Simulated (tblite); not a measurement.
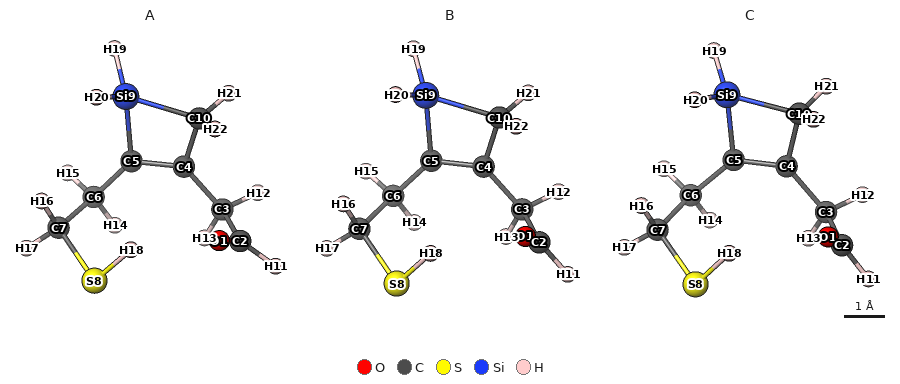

3 geometries from one relaxation of C₇H₁₂OSSi, in shuffled order. A ball-and-stick model, seen at a tilt.

These are results of GFN2-xTB geometry optimisation, gas phase (tblite), not measurements. 

Order the frames from highest to lowest energy.

C, B, A. They are steps 0, 21, 84, at +47.7 kJ/mol, +1.65 kJ/mol relative to the last. The atom that moves furthest after the best rigid fit is H11 (0.37 Å). Largest moves by element: H 0.37 Å, O 0.26 Å, S 0.16 Å, C 0.12 Å, Si 0.06 Å. Near-neighbour distances that change, for instance: C5–C6 1.578 → 1.492 Å, C3–C4 1.561 → 1.492 Å, C4–C10 1.574 → 1.511 Å, O1–C2 1.245 → 1.198 Å. Among the angles between lasting bonds that change: H19–Si9–H20 117.7° → 111.7°, C5–Si9–H20 112.0° → 117.8°, C5–C4–C10 100.2° → 105.1°. Over 84 geometry steps the energy falls by 47.7 kJ/mol.

Cost: the GFN2-xTB geometry optimisation behind this (22 atoms in its input) needed 1.6 s of wall time on one thread of Arm Neoverse N1, with a peak memory of 0.18 GiB. The host was shared, so the time is rough.
